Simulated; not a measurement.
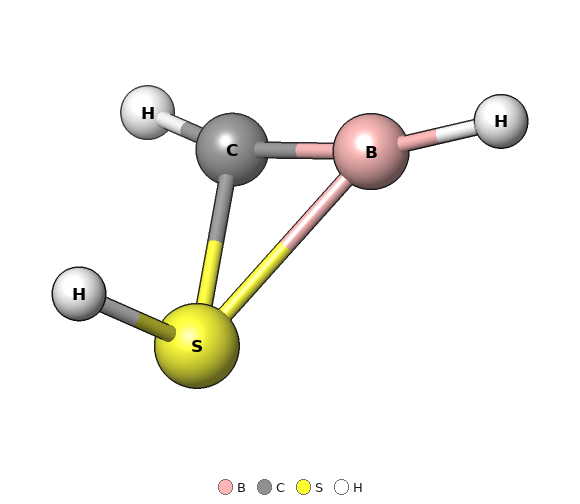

(Drawn from a calculation with the program.)

A ball-and-stick model of a molecule. Every bond is drawn as one stick, whatever its order.

Description:

It has 6 atoms: 1 carbon, 3 hydrogen, 1 boron and 1 sulfur (CH3BS). This geometry has C1 symmetry. Coordination: 1 B T-shaped; 1 C T-shaped; 1 S trigonal pyramidal.

Timing: a run of the calculation behind this (6 atoms in its input) took 12 s (wall time) on 2 threads of Arm Neoverse V1. The host was shared, and the program was a development build.
